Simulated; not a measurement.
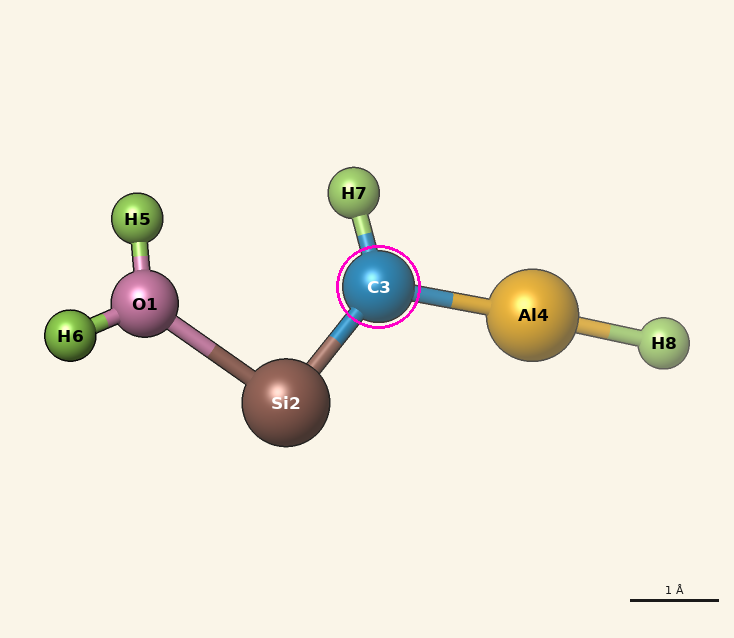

Orthographic view. Atoms fade into the background with distance from the viewer. Charge +1, singlet. Computed geometry: PBE-D4/def2-SVP optimisation. No frequency run is at hand to confirm it as a minimum.

Q: Name the neighbours of the circled atom.

A: The circled atom is C3; it is bonded to Si2, Al4, H7.

Q: What is the shortest path along bonds from the circled atom to H5?

A: C3–Si2–O1–H5, 3 bonds; through space the two are 2.94 Å apart.

Q: Which two atoms are farthest apart in space?

A: H6 and H8, 7.05 Å.

Cost: the run behind this (8 atoms in its input) took 9.5 s (wall time) on 2 threads of Intel Xeon 6975P-C. The host was shared, so the time is rough. The program was a development build.
